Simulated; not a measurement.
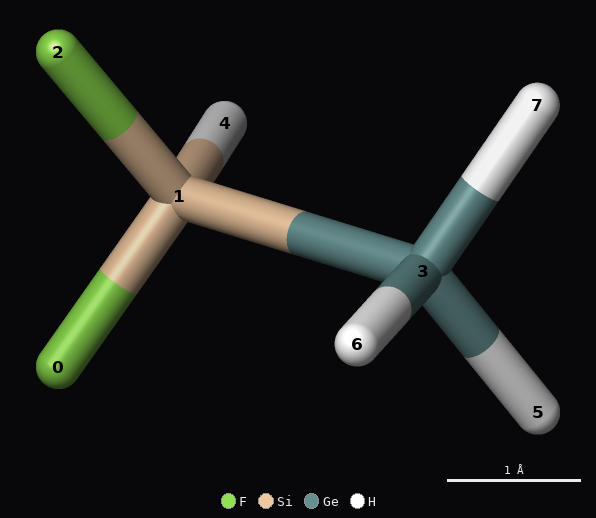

The structure as it stands in the input. Atoms are numbered from 0, in the order of the input.

Input:

```yaml
crystal:
  periodic: [false, false, false]
  atoms:
    - {symbol: F, position_ang: [1.301846, -1.418631, 1.197444]}
    - {symbol: Si, position_ang: [1.139944, -0.126637, 0.280852]}
    - {symbol: F, position_ang: [1.983128, -0.386419, -1.044723]}
    - {symbol: Ge, position_ang: [-1.151502, 0.164446, -0.281326]}
    - {symbol: H, position_ang: [1.776460, 1.004181, 0.994857]}
    - {symbol: H, position_ang: [-1.969955, 0.389580, 0.998809]}
    - {symbol: H, position_ang: [-1.682321, -1.076627, -1.011199]}
    - {symbol: H, position_ang: [-1.305500, 1.392907, -1.190416]}
basis:
  gaussian: {orbitals: def2-SVP}
hamiltonian: {xc: {name: revPBE}, dispersion: d4}
md: {timestep: 1 fs, n_steps: 30, ensemble: nvt_nose_hoover, temperature: 500, initial_velocities: maxwell_boltzmann, seed: 942}
```

Command:

```sh
dft run in.yaml --threads 4 --pin off --events-out ev --progress --plain --max-ram 10444MiB
```

Result (its end):

```
mean field -69875.53254182 eV, -2567.8784575747 hartree, gradient 1.3e-5 eV, S^2 0.000000; 1 other end points of the search recorded, 0 dependent functions left out
the calculation of the forces begins
reference -69875.53258488 eV, -2567.8784591571 hartree; 34, 34 occupied and 64, 64 virtual orbitals, 1075 factors
md step    30: t =    30.00 fs  T =   250.5 K  F+E_penalty+E_count = -69875.95838126 eV  E_kin = 0.194269 eV  conserved = -69875.77074327 eV  (27 SCF iters, 3 dispersion substeps)
Total energy: -69875.95842432 eV, -2567.8941084679 hartree
Atom 0 at     1.158213    -1.459970     1.257334 Å, force     0.346399     0.573986    -0.697842 eV/Å
Atom 1 at     1.156777    -0.078151     0.308687 Å, force     0.067287    -0.714662     0.077560 eV/Å
Atom 2 at     1.909491    -0.325661    -1.179356 Å, force    -0.164314     0.121240     1.290541 eV/Å
Atom 3 at    -1.107541     0.145274    -0.278682 Å, force     0.081515    -0.153815     1.625823 eV/Å
Atom 4 at     1.811252     0.967551     1.183602 Å, force     0.246740    -0.082138    -0.399112 eV/Å
Atom 5 at    -1.977704     0.435535     1.007271 Å, force     0.203160     0.000264    -0.410365 eV/Å
Atom 6 at    -1.376245    -1.284036    -0.696317 Å, force    -0.383204    -0.433027    -0.528125 eV/Å
Atom 7 at    -1.180177     1.255467    -1.259832 Å, force    -0.397583     0.688151    -0.958480 eV/Å
Dipole moment:    -0.180986     0.290843     0.002738 e Å
```

The run converged.

Run time: the run behind this (8 atoms in its input) took 14 s of wall time on 4 threads of Intel Xeon Platinum 8581C. The host was shared, so the time is rough. The program was a development build.
